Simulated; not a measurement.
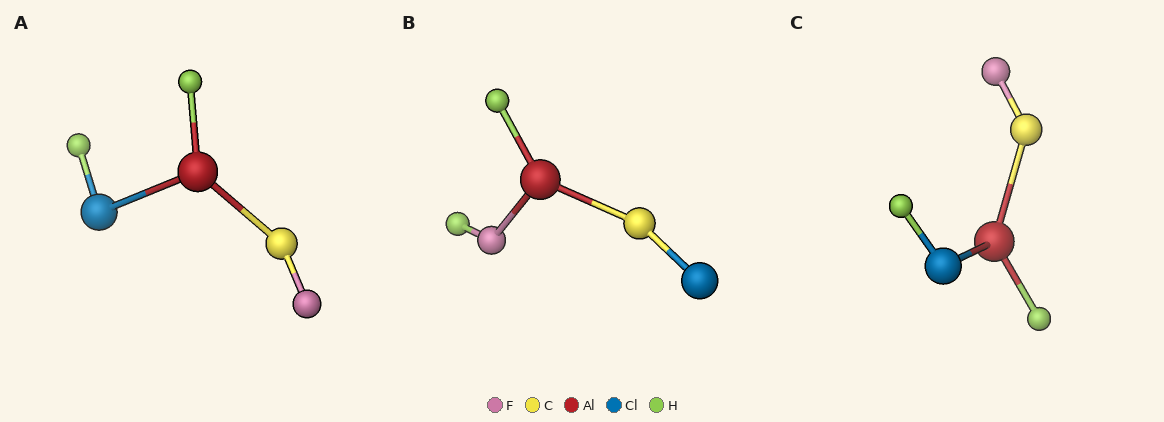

3 stationary structures of one formula. The species has charge +1 and is a spin singlet. Geometries: PBE0-D4/def2-TZVP. Electronic energies: RHF-CCSD(T) (frozen core)/def2-TZVPP, without zero-point energy. No frequency run is at hand to confirm each as a minimum.

### Rank them by energy, lowest first.

B is lowest (C1); A lies 13.6 kcal/mol above it (C1), C lies 14.4 kcal/mol above it (C1).

Time and hardware: 3 timed runs behind this (CCSD(T)/def2-TZVPP; inputs of 6 atoms) took 27 to 28 s of wall time each, on 2 threads of Intel Xeon Platinum 8488C. The hosts were shared, and the program was a development build.
